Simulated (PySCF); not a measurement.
C₅H₄NO₃S (charge −1): NMR shielding calculation

System: C₅H₄NO₃S, charge −1.
Method: GIAO PBE0/pcSseg-1 NMR shielding, non-relativistic, gas phase (PySCF 2.14.0).

The geometry comes from this level: GFN2-xTB, NEB image 0 of 0 to 8. It belongs to a series of runs on one base structure; here: NEB image 0 of 0 to 8. Figures and captions count atoms from 1; the log counts them from 0 in places.

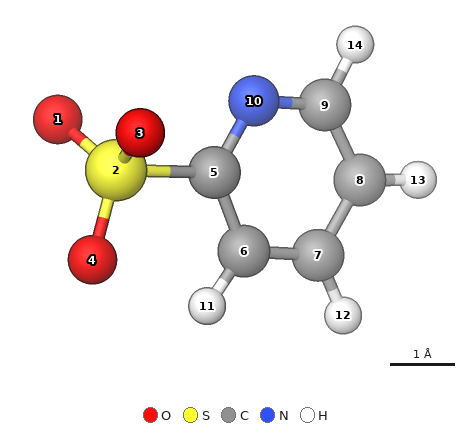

**Figure 1.** The structure as given in the input (ball-and-stick view, seen at a tilt; atoms are numbered from 1 in the order of the input).

Input
```
{"job": {"kind": "nmr", "xc": "PBE0", "basis": "pcSseg-1", "pop": false}, "charge": -1, "multiplicity": 1}
O      2.708300    -1.019200    -1.331900
S      2.418500    -0.315600    -0.088900
O      2.792900    -1.026000     1.127400
O      2.826900     1.089800    -0.099300
C      0.591400    -0.220300    -0.024500
C      0.018900     1.043300     0.002000
C     -1.358500     1.152700     0.051700
C     -2.111000    -0.014700     0.073000
C     -1.436900    -1.225200     0.044400
N     -0.118200    -1.331500    -0.003400
H      0.683900     1.891400    -0.017500
H     -1.844100     2.121300     0.073600
H     -3.191600     0.016900     0.110900
H     -1.981300    -2.163500     0.060300
```

The first line tells a small driver script what to run in PySCF; the rest is the geometry in Å.

Run on 1 CPU thread, shared host.

Launch command:
```bash
OMP_NUM_THREADS=1 python <driver script> task.json out
```

The program's output
```
coarse grid: 13856 points
cycle   1  E = -870.4227636041  dE =  2.630e+00  |g| = 1.323e+00  |ddm| = 4.127e+00
cycle   2  E = -868.3188723321  dE =  2.104e+00  |g| = 2.913e+00  |ddm| = 4.245e+00
cycle   3  E = -870.6144127225  dE = -2.296e+00  |g| = 6.727e-01  |ddm| = 3.872e+00
cycle   4  E = -870.7325265122  dE = -1.181e-01  |g| = 1.892e-01  |ddm| = 7.550e-01
cycle   5  E = -870.7413036686  dE = -8.777e-03  |g| = 8.687e-02  |ddm| = 3.516e-01
cycle   6  E = -870.7426900631  dE = -1.386e-03  |g| = 2.994e-02  |ddm| = 9.305e-02
cycle   7  E = -870.7428684388  dE = -1.784e-04  |g| = 9.033e-03  |ddm| = 3.799e-02
cycle   8  E = -870.7428846287  dE = -1.619e-05  |g| = 4.237e-03  |ddm| = 1.323e-02
cycle   9  E = -870.7428894539  dE = -4.825e-06  |g| = 7.990e-04  |ddm| = 4.307e-03
final grid: 133896 points
cycle  10  E = -870.8328317093  dE = -3.138e-05  |g| = 1.074e-02  |ddm| = 4.154e-02
cycle  11  E = -870.8328103330  dE =  2.138e-05  |g| = 1.496e-02  |ddm| = 2.650e-02
cycle  12  E = -870.8328546748  dE = -4.434e-05  |g| = 2.086e-03  |ddm| = 1.556e-02
cycle  13  E = -870.8328555177  dE = -8.428e-07  |g| = 3.961e-04  |ddm| = 1.971e-03
cycle  14  E = -870.8328555495  dE = -3.187e-08  |g| = 1.817e-04  |ddm| = 5.453e-04
cycle  15  E = -870.8328555576  dE = -8.039e-09  |g| = 3.393e-05  |ddm| = 1.868e-04
cycle  16  E = -870.8328555578  dE = -2.162e-10  |g| = 1.347e-05  |ddm| = 3.974e-05
```

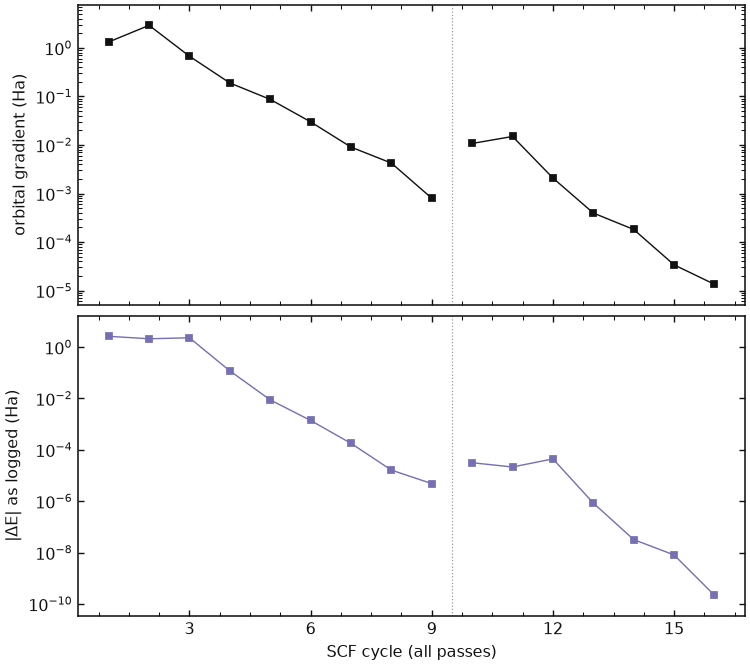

**Figure 2.** Convergence of the self-consistent field: orbital gradient and size of the energy change against the SCF cycle. The dotted line marks the change from a coarse to the final integration grid. The first 9 cycles use a coarse grid, the final grid takes over at cycle 10, and the field converges after 16 cycles in all.

```
converged SCF energy = -870.8328555578

GIAO shielding tensors (ppm)
atom      isotropic    diamagn.    paramagn.     s11        s22        s33       span
  0 O      107.077     399.405    -292.327     87.690    101.418    132.124     44.434
  1 S      194.840    1047.471    -852.631     46.139    259.627    278.755    232.616
  2 O      106.697     399.432    -292.734     87.462    101.254    131.376     43.913
  3 O      125.025     404.479    -279.454     93.998     98.316    182.760     88.762
  4 C        5.261     263.866    -258.605    -82.410    -27.733    125.927    208.337
  5 C       60.207     257.324    -197.116    -41.409     42.201    179.830    221.239
  6 C       48.736     254.171    -205.434    -64.946     35.270    175.885    240.830
  7 C       64.469     259.285    -194.816    -46.916     65.280    175.043    221.959
  8 C       34.739     251.190    -216.452    -73.905     36.939    141.182    215.086
  9 N      -88.213     333.259    -421.472   -414.403   -147.227    296.992    711.394
 10 H       23.139      34.859     -11.721     18.094     20.950     30.373     12.279
 11 H       24.235      32.270      -8.034     21.079     24.331     27.296      6.216
 12 H       25.085      32.047      -6.962     22.773     24.699     27.782      5.008
 13 H       23.162      31.168      -8.006     19.041     23.484     26.960      7.918
```

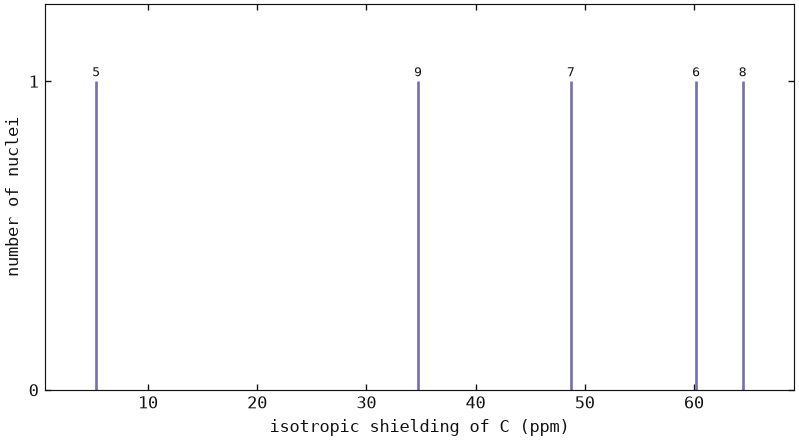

**Figure 3.** Isotropic shieldings of the carbon nuclei in this fixed geometry, labelled by atom number; shielding grows to the right, so chemical shift grows to the left. The least shielded is C5 (5.3 ppm), the most shielded C8 (64.5 ppm).

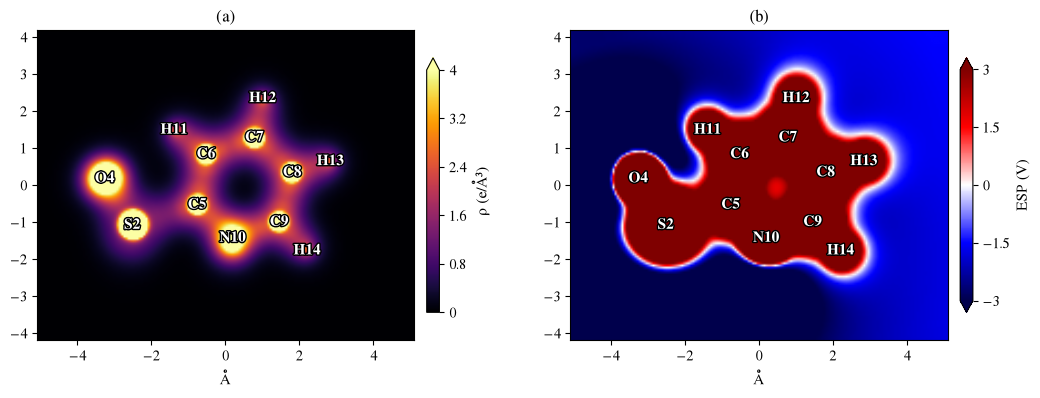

**Figure 4.** (a) electron density; (b) electrostatic potential on the plane of atoms C7, C8 and C9. C–C (1.38 Å): ρ at the midpoint is about 2.1 e/Å³. C–S (1.83 Å): ρ is about 1.3 e/Å³ halfway. C–H (1.08 Å): ρ is about 2.1 e/Å³ halfway.

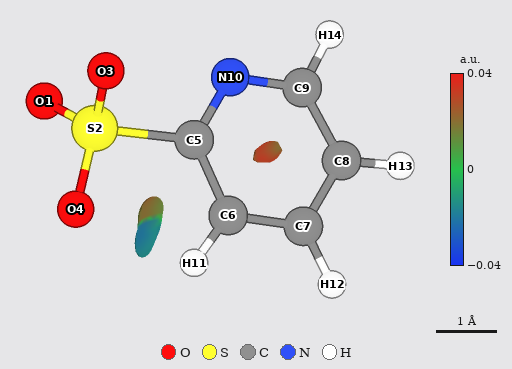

**Figure 5.** Non-covalent interaction (NCI) plot: the surface where the reduced density gradient is 0.5, for densities under 0.05 a.u., coloured by sign(λ₂)ρ; seen at a tilt.

Results in brief

```json
{"quantity": "outcome", "value": "converged"}
{"quantity": "total energy", "value": "−870.832856 hartree"}
{"quantity": "HOMO", "value": "−2.21 eV"}
{"quantity": "LUMO", "value": "2.48 eV"}
{"quantity": "isotropic shielding, O", "value": "106.7 to 125.0 ppm"}
{"quantity": "isotropic shielding, S", "value": "194.8 ppm"}
{"quantity": "isotropic shielding, C", "value": "5.3 to 64.5 ppm"}
{"quantity": "isotropic shielding, N", "value": "−88.2 ppm"}
{"quantity": "isotropic shielding, H", "value": "23.1 to 25.1 ppm"}
{"quantity": "wall time", "value": "96 s"}
{"quantity": "peak memory", "value": "0.86 GiB"}
```

Hardware: one thread of Intel Xeon at 2.5 GHz. The machine was shared with other jobs.
